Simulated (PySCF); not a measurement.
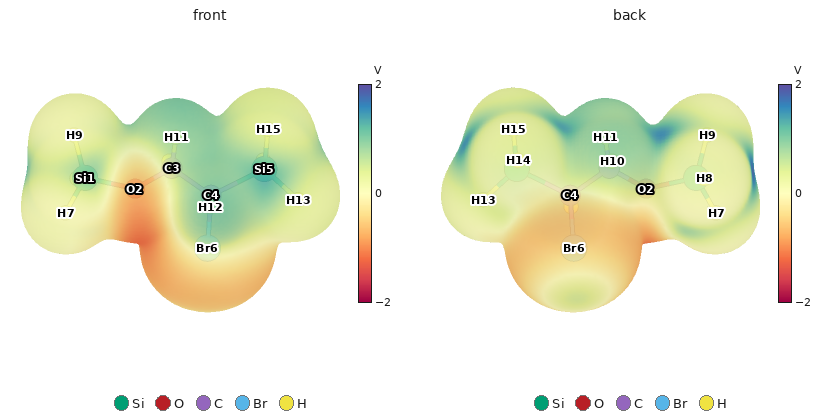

C₂H₉BrOSi₂ (SMILES [SiH3]OC[C@H]([SiH3])Br). The molecular electrostatic potential painted on the density surface at 0.002 e/bohr³, seen from the front and from behind; the colour scale runs from red (negative) to blue (positive).

Geometry: GFN2-xTB.

Computed with PySCF 2.14.0, PBE0/def2-SVPD, SCF density, gas phase.

| atom | x (Å) | y (Å) | z (Å) |
| --- | --- | --- | --- |
| Si | 2.8841 | 0.1295 | 0.4858 |
| O | 1.2950 | 0.3596 | 0.7179 |
| C | 0.2176 | -0.2901 | 0.1277 |
| C | -1.0607 | 0.4734 | 0.3786 |
| Si | -2.6400 | -0.3874 | -0.2647 |
| Br | -0.9687 | 2.2031 | -0.5461 |
| H | 3.3891 | 1.1800 | 1.3501 |
| H | 3.2304 | 0.2810 | -0.9299 |
| H | 3.2658 | -1.2245 | 0.9036 |
| H | 0.3839 | -0.4104 | -0.9507 |
| H | 0.1130 | -1.2964 | 0.5614 |
| H | -1.1189 | 0.7304 | 1.4366 |
| H | -3.7589 | 0.4828 | 0.0812 |
| H | -2.5002 | -0.5326 | -1.7112 |
| H | -2.7359 | -1.6904 | 0.3952 |

**Where is the surface potential most negative and most positive?**

The most negative region (about −1.2 V, or −28 kcal/mol for a unit charge) lies over O2 and Br6, the most positive (about +1.6 V, or +37 kcal/mol for a unit charge) over Si1. Br6 shows a σ-hole: about +0.5 V, or +12 kcal/mol for a unit charge at the tip opposite its bond, against about −0.7 V, or −16 kcal/mol for a unit charge on its flanks.

Run time: the TDDFT PBE0/def2-SVPD run behind this (15 atoms in its input) took 66 s of wall time on one thread of Arm Neoverse V1, with a peak memory of 0.91 GiB. The host was shared with other jobs.
